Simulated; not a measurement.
# ZrH2 (fluorite): exact exchange against the cheap answer (a further series)

How far do hybrid functionals move ZrH2 (fluorite) from its cheap description, and at what price? This structure was made by substitution into a known type, so it needn't be the compound's stable form.

Program: an electronic-structure code. Level of theory: DFT at several levels, plane waves, PAW. These are calculated values, not measurements.

2 further runs of the same task are left out: 2 set aside as unsound or not needed.

### Step 1. The structure to begin with

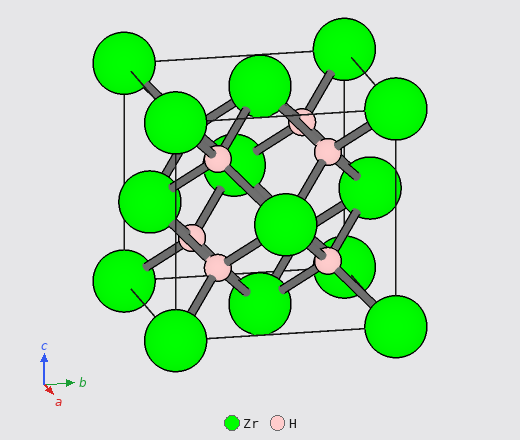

Start, viewed slightly off an axis; zirconium green, hydrogen pink. Atoms on the faces are drawn again on the opposite ones. The cell drawn here is the conventional one.

Structure file:

```cif
data_structure
_symmetry_space_group_name_H-M 'P 1'
_symmetry_Int_Tables_number 1
_cell_length_a 3.4004
_cell_length_b 3.4004
_cell_length_c 3.4004
_cell_angle_alpha 60.000
_cell_angle_beta 60.000
_cell_angle_gamma 60.000
_cell_volume 27.80
loop_
_atom_site_label
_atom_site_type_symbol
_atom_site_fract_x
_atom_site_fract_y
_atom_site_fract_z
_atom_site_occupancy
Zr1 Zr 0.00000 0.00000 0.00000 1
H1 H 0.25000 0.25000 0.25000 1
H2 H 0.75000 0.75000 0.75000 1
```

This cell comes from an earlier session at PBE: 9.267 Å³/atom at -0.07 GPa, on a 8×8×8 mesh, a metal on this mesh.

All runs below keep this geometry.

Levels to run, all on a 6×6×6 mesh: PBE0 form (fraction 0.4); HSE06 form (fraction 0.4). Hardware: 4 threads of Intel Xeon Platinum 8488C (Sapphire Rapids), shared host.

An earlier series ran PBE on this mesh: volume 9.267 Å³/atom, pressure -0.15 GPa, no gap.

### Step 2. PBE0 form (fraction 0.4)

Contents of input.yaml:

```yaml
crystal:
  lattice:
    - [0.0, 2.4044520248, 2.4044520248]
    - [2.4044520248, 0.0, 2.4044520248]
    - [2.4044520248, 2.4044520248, 0.0]
  atoms:
    - { symbol: Zr, position: [0.0, 0.0, 0.0] }
    - { symbol: H, position: [0.25, 0.25, 0.25] }
    - { symbol: H, position: [0.75, 0.75, 0.75] }
basis:
  ecutwfc: 420
  ecutrho_ratio: 4
kpoints:
  mp_grid: { grid: [6, 6, 6] }
hamiltonian:
  xc: { exchange: pbe, correlation: pbe, exx: { coeff: 0.4 } }
scf:
  occupations: { method: gaussian, width: 0.05 }
  n_extra_bands: 10
output:
  forces: true
  stress: true
  eigenvalues: true
  populations: true
  dos: { projected: true, de: 0.02 }
```

Run with:

```bash
> dft run input.yaml --threads 4 --pin off --max-ram 6144MiB --backend cpu --events-out ev --progress --plain --runs-dir out
```

The program printed:

```text
Warning: output.stress: scf.convergence.dr2_threshold = 1e-7 eV (the SCF's general default) is looser than the 3e-10 eV advised for a printed stress (1e-10 eV for each atom of the cell: 3). What an SCF threshold leaves in a stress goes as its square root, and in the free energy as the threshold itself, and one threshold admits the most on a small cell: of the crystals measured, under no hybrid functional and no lock of the moments, on runs that ended without the residual-converged pass, on stresses that held no estimate of that error, the worst erred by over 100 MPa in a component at 1e-7 eV an atom and by under 5 at 1e-10. Set scf.convergence.dr2_threshold to 3e-10 eV or tighter. The threshold is an SCF's pass mark: one that does not reach it within its budget of iterations ends unconverged, or closes short of it on a stop that the run arms, and scf.convergence.dr2_threshold's page says what that costs each kind of run
Warning: output.stress: scf.exx.energy_threshold = 1e-6 eV is looser than the 3e-8 eV advised for a stress under a hybrid functional (1e-8 eV for each atom of the cell: 3). Every SCF of the exchange loop can meet its threshold on dr2 while the loop round them stops early: no threshold on dr2 bounds what that leaves in the stress. Set scf.exx.energy_threshold to 3e-8 eV or tighter. The threshold is the loop's pass mark: a loop that does not reach it within its budget of cycles ends unconverged, and scf.exx.energy_threshold's page has the law
Warning: RAYON_NUM_THREADS=4 ignored (pool sized by the plan → 4); use --threads N
scf.n_extra_bands = 10 over 7 filled bands (N_el = 14.0): the run solves 17 bands
Engine: dft, x86_64-unknown-linux-gnu
Pseudopotentials: kind: paw
Pseudopotential: Zr, paw, valence charge 12, recommended cutoff 420 eV (normal), Zr.paw
Pseudopotential: H, paw, valence charge 1, recommended cutoff 420 eV (normal), H.paw
Functional definition: unnamed
  parameter a_1 = 0.4
  exchange = (1 - a_1)*pbe_x + a_1*exact_x
  correlation = pbe_c
Crystal: 3 atoms, lattice volume = 27.802 Å³
Basis set: ecut = 420 eV, 537 PW (Γ), exchange–correlation on 48×48×48 points (8 copies of the dense FFT grid, shifted against one another)
Bands: 17, of which v1, the nominal top of the filled ones, is band 7 counted from 1 (6 counted from 0)
Symmetry: 48 space group operations
Space group: Fm-3m (ITA 225), of the structure as read, at distance tolerance 3.0e-5 Å
k-points: 16 of 216
Non-local potential: Zr, projectors of the file, l = 0: 3, l = 1: 2, l = 2: 2, l = 3: 2
Non-local potential: H, projectors of the file, l = 0: 2, l = 1: 1
PAW form: soft (Blöchl's): semilocal exchange-correlation on the pseudo side does not see the compensation charge
PAW frozen core: Zr, regenerated for the run's functional, and the local potential with it (the file was generated under x = pbe(κ = 0.804, μ = 0.2195149727645171), c = pbe(β = 0.06672455060314922))
PAW one-centre angular grid: Zr, 590 points (default); XC on 64 Gauss nodes
PAW one-centre angular grid: H, 110 points (default); XC on 64 Gauss nodes
Initial density: superposition of atomic densities (neutral atoms: chi_scale 0, normalization atom), corrected by the library's trained network
Initial wavefunctions: pseudopotential atomic-orbital guess
Functional: x = pbe(κ = 0.804, μ = 0.2195149727645171), c = pbe(β = 0.06672455060314922), warm-up for x = 0.6 pbe(κ = 0.804, μ = 0.2195149727645171) + 0.4 exact, c = pbe(β = 0.06672455060314922)
SCF iter   1: F=—  HF=-4217.286708 eV  |F-HF|=—  |Δ(HF+E_count)|=         —  Δρ=3.10e-3  dr2=2.39e-3  ethr=1.77e-3  ⟨swp⟩=8.5  Hψ=1271  notcnv=0
preconditioner: auto → none  [metal: Δε(μ)=0.016 eV  Ē_g=13.624 eV  σ=0.050 eV  W_gap=0.18  n_scr=8 (ndim 8)  ℏωp=17.3 eV  f_vac=0.000  D(μ)=3.26/eV (n_scr^D=58)  sad-step TF]
SCF iter   2: F=—  HF=-4217.286954 eV  |F-HF|=—  |Δ(HF+E_count)|=   2.45e-4  Δρ=1.86e-3  dr2=9.90e-4  ethr=1.71e-5  ⟨swp⟩=2.8  Hψ=477  notcnv=0  defer=6
iter 3 solved again at ethr=5.63e-8 eV; its pass at ethr=7.07e-6 eV (dr2=7.88e-6 eV) is discarded
SCF iter   3: F=—  HF=-4217.286940 eV  |F-HF|=—  |Δ(HF+E_count)|=   1.34e-5  Δρ=2.35e-4  dr2=8.86e-6  ethr=5.63e-8  ⟨swp⟩=3.1  Hψ=903  notcnv=0
SCF iter   4: F=—  HF=-4217.286943 eV  |F-HF|=—  |Δ(HF+E_count)|=   3.22e-6  Δρ=6.68e-5  dr2=1.63e-6  ethr=5.63e-8  ⟨swp⟩=2.5  Hψ=402  notcnv=0
SCF iter   5: F=—  HF=-4217.286943 eV  |F-HF|=—  |Δ(HF+E_count)|=   6.67e-7  Δρ=1.29e-5  dr2=2.02e-8  ethr=1.16e-8  ⟨swp⟩=2.6  Hψ=404  notcnv=0
SCF iter   6: F=-4217.286943 eV  HF=-4217.286943 eV  |F-HF|=2.00e-10  |Δ(HF+E_count)|=   3.95e-9  Δρ=1.75e-6  dr2=2.86e-10  ethr=1.44e-10  ⟨swp⟩=3.0  Hψ=483  notcnv=0
SCF 1 converged in 6 iterations: F = -4217.286943 eV  dr2 = 2.86e-10
Initial density: handed on by an earlier stage of this run
Initial wavefunctions: those handed on with the density
Functional: x = 0.6 pbe(κ = 0.804, μ = 0.2195149727645171) + 0.4 exact, c = pbe(β = 0.06672455060314922)
Frozen-core exchange: fock
iter 1 solved again at ethr=3.73e-4 eV; its pass at ethr=1.00e-1 eV (dr2=5.23e-2 eV) is discarded
SCF iter   1: F=—  HF=-4220.709533 eV  |F-HF|=—  |Δ(HF+E_count)|=         —  Δρ=1.10e-2  dr2=7.81e-2  ethr=3.73e-4  ⟨swp⟩=3.4  Hψ=1185  notcnv=0
preconditioner: auto → none  [metal: Δε(μ)=0.004 eV  Ē_g=17.266 eV  σ=0.050 eV  W_gap=0.05  n_scr=8 (ndim 8)  ℏωp=17.3 eV  f_vac=0.000  D(μ)=3.34/eV (n_scr^D=58)]
SCF iter   2: F=—  HF=-4220.683487 eV  |F-HF|=—  |Δ(HF+E_count)|=   2.60e-2  Δρ=2.65e-3  dr2=1.59e-2  ethr=3.73e-4  ⟨swp⟩=3.0  Hψ=658  notcnv=0
[... 3 lines left out ...]
SCF 2 converged in 5 iterations: F = -4220.682917 eV  dr2 = 2.84e-8
hybrid outer 1: dexx = +1.509e-2 eV, tail = 2.31e-2 eV
Frozen-core exchange: fock
[... 1 line left out ...]
preconditioner: auto → none  [insulator: Δε(μ)=0.129 eV  Ē_g=17.224 eV  σ=0.050 eV  W_gap=0.93  n_scr=8 (ndim 8)  ℏωp=17.3 eV  f_vac=0.000  D(μ)=0.64/eV (n_scr^D=0)]
[... 3 lines left out ...]
SCF 3 converged in 4 iterations: F = -4220.706358 eV  dr2 = 1.19e-8
  Residual-converged pass: ⟨swp⟩=3.0  Hψ=478  notcnv=0  max |occ|·‖R‖ = 2.1e-6 eV (tolerance 2.4e-6 eV)  dr2=1.19e-8  dr2_onsite=2.67e-10  max |Δocc| = 3.2e-11
hybrid outer 2: dexx = +2.665e-2 eV, tail = inf eV, Δε = 9.64e-2 eV (about 4.69e-1 eV left of the loop's levels)
Frozen-core exchange: fock
[... 1 line left out ...]
preconditioner: auto → none  [insulator: Δε(μ)=0.848 eV  Ē_g=17.234 eV  σ=0.050 eV  W_gap=1.00  n_scr=8 (ndim 8)  ℏωp=17.3 eV  f_vac=0.000  D(μ)=0.00/eV (n_scr^D=0)]
[... 1 line left out ...]
SCF 4 stopped early in 2 iterations: F = -4220.737397 eV  dr2 = 6.29e-5
hybrid outer 3: dexx = +3.232e-4 eV, tail = inf eV, Δε = 3.99e-1 eV (about 1.94e-1 eV left of the loop's levels)
Frozen-core exchange: fock
SCF iter   1: F=—  HF=-4220.737595 eV  |F-HF|=—  |Δ(HF+E_count)|=         —  Δρ=2.70e-4  dr2=2.12e-5  ethr=4.50e-6  ⟨swp⟩=2.4  Hψ=553  notcnv=0
preconditioner: auto → none  [insulator: Δε(μ)=0.872 eV  Ē_g=17.235 eV  σ=0.050 eV  W_gap=1.00  n_scr=8 (ndim 8)  ℏωp=17.3 eV  f_vac=0.000  D(μ)=0.00/eV (n_scr^D=0)]
SCF iter   2: F=—  HF=-4220.737591 eV  |F-HF|=—  |Δ(HF+E_count)|=   3.87e-6  Δρ=2.27e-5  dr2=1.19e-5  ethr=6.40e-8  ⟨swp⟩=2.2  Hψ=391  notcnv=0
SCF iter   3: F=—  HF=-4220.737793 eV  |F-HF|=—  |Δ(HF+E_count)|=   2.03e-4  Δρ=4.60e-5  dr2=5.77e-7  ethr=3.55e-10  ⟨swp⟩=4.1  Hψ=726  notcnv=0
SCF iter   4: F=—  HF=-4220.737793 eV  |F-HF|=—  |Δ(HF+E_count)|=   1.02e-7  Δρ=4.56e-6  dr2=3.38e-7  ethr=3.55e-10  ⟨swp⟩=3.0  Hψ=470  notcnv=0
SCF iter   5: F=—  HF=-4220.737795 eV  |F-HF|=—  |Δ(HF+E_count)|=   1.49e-6  Δρ=1.47e-5  dr2=5.81e-8  ethr=1.06e-11  ⟨swp⟩=4.1  Hψ=728  notcnv=0
SCF iter   6: F=—  HF=-4220.737795 eV  |F-HF|=—  |Δ(HF+E_count)|=   8.49e-9  Δρ=3.22e-7  dr2=3.56e-8  ethr=1.06e-11  ⟨swp⟩=3.0  Hψ=504  notcnv=0
Mixer restart at iter 6: flushing history
SCF iter   7: F=-4220.737795 eV  HF=-4220.737795 eV  |F-HF|=1.14e-9  |Δ(HF+E_count)|=   1.25e-7  Δρ=5.05e-6  dr2=6.99e-9  ethr=1.00e-12  ⟨swp⟩=4.0  Hψ=571  notcnv=0
SCF 5 converged in 7 iterations: F = -4220.737795 eV  dr2 = 6.99e-9
  Residual-converged pass: ⟨swp⟩=1.9  Hψ=339  notcnv=0  max |occ|·‖R‖ = 1.9e-6 eV (tolerance 1.9e-6 eV)  dr2=6.99e-9  dr2_onsite=1.75e-10  max |Δocc| = 7.9e-44
hybrid outer 4: dexx = +3.713e-5 eV, tail = 1.28e-6 eV, Δε = 3.08e-2 eV (about 4.61e-3 eV left of the loop's levels)
Frozen-core exchange: fock
SCF iter   1: F=—  HF=-4220.737795 eV  |F-HF|=—  |Δ(HF+E_count)|=         —  Δρ=8.08e-6  dr2=5.65e-9  ethr=1.54e-9  ⟨swp⟩=4.2  Hψ=636  notcnv=0
preconditioner: auto → none  [insulator: Δε(μ)=0.872 eV  Ē_g=17.234 eV  σ=0.050 eV  W_gap=1.00  n_scr=8 (ndim 8)  ℏωp=17.3 eV  f_vac=0.000  D(μ)=0.00/eV (n_scr^D=0)]
SCF iter   2: F=-4220.737795 eV  HF=-4220.737795 eV  |F-HF|=6.66e-10  |Δ(HF+E_count)|=  3.98e-10  Δρ=4.46e-6  dr2=1.50e-9  ethr=3.59e-11  ⟨swp⟩=2.2  Hψ=393  notcnv=0  defer=2
SCF 6 converged in 2 iterations: F = -4220.737795 eV  dr2 = 1.50e-9
  Residual-converged pass: ⟨swp⟩=2.9  Hψ=411  notcnv=0  max |occ|·‖R‖ = 1.8e-6 eV (tolerance 1.9e-6 eV)  dr2=1.51e-9  dr2_onsite=1.15e-10  max |Δocc| = 2.1e-45
hybrid outer 5: dexx = +3.410e-9 eV, tail = 6.89e-9 eV, Δε = 9.02e-5 eV (about 9.93e-5 eV left of the loop's levels), ΔF = 2.17e-19 eV/Å (tail 1.95e-3)
hybrid SCF converged: 5 outer / 20 inner (+6 warm-up), last move |dexx| = 3.41e-9 eV, tail = 6.89e-9 eV
Stability not checked: this state was not tested for a lower state beside it, because the functional holds exact exchange (a hybrid, or Hartree-Fock), whose exchange loop this test does not read (fock_operator; see scf.lower_state_search)
Free energy (F): -4220.737795 eV
Frozen-core exchange: fock
Harris-Foulkes:  -4220.737795 eV  (|F-HF|=6.66e-10)
Internal energy: -4220.737795 eV  (E = F + TS)
E sigma→0 (E₀):  -4220.737795 eV
Fermi energy:    13.364642 eV
--- Per-component energies (eV) ---
  E_band       = -159.414387
  E_kinetic    = 360.999118
  E_local      = -660.700055  (includes V_loc(G=0)·N_el)
  E_nonlocal   = 79.765863
  E_hartree    = 201.396018
  E_xc         = -115.243160
  E_vxc        = -137.422891  (∫ρ·V_xc dr)
  E_exx        = -65.207568  (= α·E_x^exact, valence–valence)
  E_paw        = -2958.040824  (= ΣΔE_a)
  E_vpaw       = -74.430669  (= ΣTr[D̂ρ^β])
  E_aug_tail   = -0.002635  (compensation charges beyond the density's cutoff)
  E_ewald      = -1063.095108
  E_core_change = -0.609442  (= ΣΔE_core)
  E_smearing   = -0.000000  (= −TS)
  E_closure    = -0.000000  (closes the sum)
  Σ components = -4220.737795   (vs F -4220.737795, Δ=0.00e0)
--- Forces (eV/Å), atoms counted from 1 ---
  atom   1  Zr    -0.00000000     0.00000000    -0.00000000
  atom   2  H     -0.00000000     0.00000000     0.00000000
  atom   3  H     -0.00000000    -0.00000000    -0.00000000
  max |Σ_I F_I| component: 2.17e-19 eV/Å
--- Stress (GPa, compression-positive) ---
       -4.400731       0.000000      -0.000000
        0.000000      -4.400731      -0.000000
        0.000000       0.000000      -4.400731
  P = ⅓ Tr σ = -4.4007 GPa (-44.007 kbar)
--- Band table (eV; the first three rows and the last of 16) ---
  k-point 0: bands = ["-43.0580", "-18.5223", "-18.5223", "-18.5223", "0.1620", "10.2210", "12.9310", "12.9310", "12.9310", "16.5800", "16.5800", "25.5098", "26.8104", "26.8104", "26.8104", "36.3031", "36.3031"]
  k-point 1: bands = ["-43.0336", "-18.7436", "-18.5463", "-18.5463", "0.9344", "7.7748", "13.8031", "13.8031", "16.2194", "16.2194", "16.6952", "22.7560", "28.3448", "28.3448", "28.7219", "32.8181", "32.8181"]
  k-point 2: bands = ["-42.9837", "-19.1621", "-18.5900", "-18.5900", "2.4400", "6.1187", "12.8876", "12.8876", "17.0897", "17.0897", "18.5804", "22.5380", "25.0846", "28.3343", "28.3343", "31.7772", "31.7772"]
  k-point 15: bands = ["-42.9268", "-19.1988", "-18.9161", "-18.7895", "4.4776", "5.4959", "8.7651", "15.7850", "18.5897", "19.2177", "20.4234", "21.0743", "24.3294", "26.0393", "29.2624", "31.0460", "34.2447"]
--- Löwdin populations: 3 sites ---
  site symbol       q [e]
     0     Zr     11.5124
     1      H      1.2017
     2      H      1.2017
  spilling = 0.006004 (of n_electrons = 14.000000)
```

It took 7.8 s on 4 threads of Intel Xeon Platinum 8488C (Sapphire Rapids), shared host; peak memory 0.94 GiB.

This gives: volume 9.267 Å³/atom, pressure -4.40 GPa, a metal on this mesh.

States per cell in windows of 1 eV (zero at the Fermi level), total and by projection:

| from | to | total | Zr 4d | H 1s |
| --- | --- | --- | --- | --- |
| -7 | -6 | 0.15 | 0.06 | 0.08 |
| -6 | -5 | 0.06 | 0.03 | 0.03 |
| -5 | -4 | 0.29 | 0.25 | 0.02 |
| -4 | -3 | 0.54 | 0.50 | 0.01 |
| -3 | -2 | 0.50 | 0.46 | 0.01 |
| -2 | -1 | 0.38 | 0.36 | 0.00 |
| -1 | 0 | 0.24 | 0.23 | 0.00 |
| 0 | 1 | 0.59 | 0.58 | 0.00 |
| 1 | 2 | 0.97 | 0.91 | 0.01 |
| 2 | 3 | 0.91 | 0.84 | 0.01 |
| 3 | 4 | 0.99 | 0.91 | 0.04 |
| 4 | 5 | 1.42 | 1.22 | 0.08 |
| 5 | 6 | 1.41 | 1.04 | 0.15 |

Below -7 eV the file holds 3.1 more states, down to its end at -10 eV.

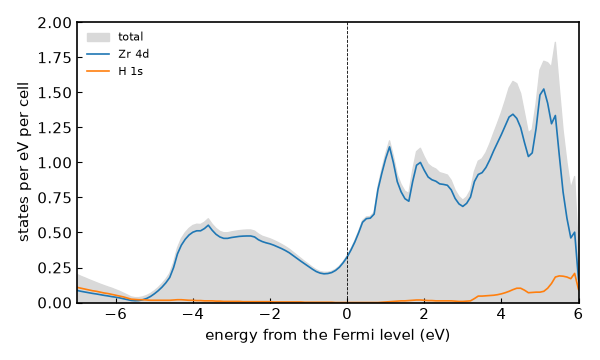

Total and projected density of states, in bins of 0.1 eV; the range shown is -7 to 6 eV.

The projection uses the shells of the potentials' files: it has no valence p orbitals on Zr, so such weight is missing from the shares.

[end of part 1 of 2]
